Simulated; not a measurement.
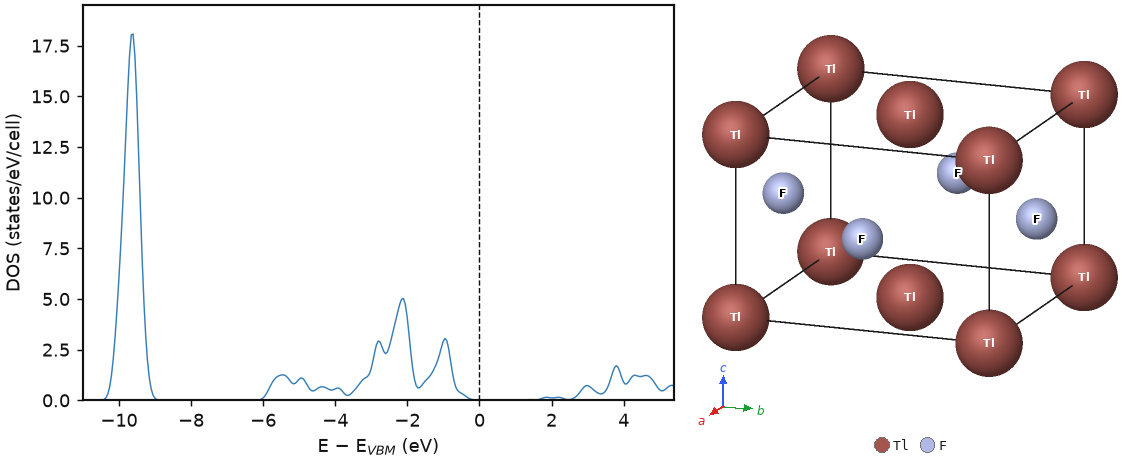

Density of states, beside the structure. Energies are counted from the top of the valence band. The curve is built from the levels of the k mesh with Gaussians 0.3 eV wide, which also blur the band edges.

The input:

```
crystal:
  lattice:
    - [3.3600774449, 0.036792848, 0.0]
    - [0.036792848, 3.3600774449, 0.0]
    - [0.0, 0.0, 3.3600774449]
  atoms:
    - { symbol: Tl, position: [0.0, 0.0, 0.0] }
    - { symbol: F, position: [0.5, 0.5, 0.5] }
kpoints:
  mp_grid: { grid: [8, 8, 8] }
  band_path:
    path: [[0.0, 0.0, 0.0], [0.0, 0.5, 0.0], [0.5, 0.5, 0.0], [0.5, 0.5, 0.5]]
    npoints: 1
hamiltonian:
  xc: pbe
scf:
  occupations: { method: fermi_dirac, width: 0.02 }
  n_extra_bands: 4
output:
  forces: true
  stress: true
  eigenvalues: true
```

Run as:
```bash
dft run input.yaml --threads 4 --pin off --max-ram 3686MiB --backend cpu --events-out ev --progress --plain --runs-dir out
```

### Is there a gap at the Fermi level, and how wide?

There is a gap; over the k points computed it is 1.41 eV (indirect; the smallest direct gap is 1.76 eV).

### Where is the tallest peak of the filled states in the window?

Within the window shown, the tallest peak of the filled states lies 9.6 eV under the valence-band top, at about 18 states per eV and cell.

### How wide is the upper valence band?

The upper group of valence states starts about 5.8 eV under the valence-band top, with a gap beneath it; it holds about 8 electrons a cell.

Spin-orbit coupling is left out, which matters for Tl.

Time and hardware: the PBE single point behind this (2 atoms in its input) took 4.9 s of wall time on 4 threads (processor not recorded). The program was a development build.
